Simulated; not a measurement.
```yaml
crystal:
  periodic: [false, false, false]
  atoms:
    - {symbol: F, position_ang: [-1.179600, -0.037000, 1.030000]}
    - {symbol: Si, position_ang: [-0.517600, -0.338900, -0.505800]}
    - {symbol: I, position_ang: [2.036200, -0.649500, 0.249800]}
    - {symbol: H, position_ang: [-0.363400, 1.069100, -0.818100]}
basis:
  gaussian: {orbitals: "def2-TZVPPD.json"}
total_charge: -1
hamiltonian: {xc: r2scan, dispersion: d4}
output: {forces: true}
```

Geometry: atoms displaced at random (about 0.03 Å) from a stationary point of GFN2-xTB.

Work out the structure from the coordinates.

The species is FHISi(-). SMILES: `F[SiH-]I`. Among its groups: Si–H bond. Coordination: 1 Si trigonal pyramidal.

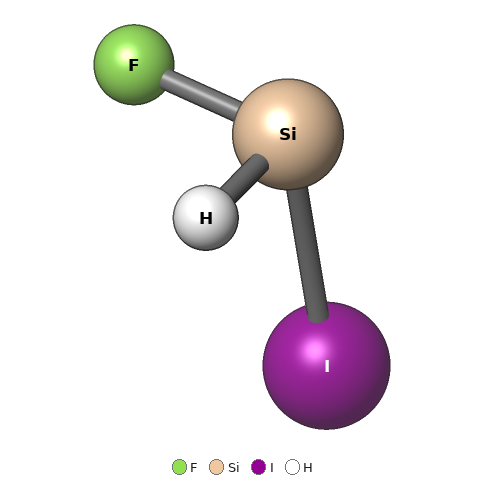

Figure made from data computed with an electronic-structure code.

Timing: the r2SCAN-D4/def2-TZVPPD run behind this (4 atoms in its input) took 2.5 s (wall time) on 4 threads (processor not recorded). The program was a development build.
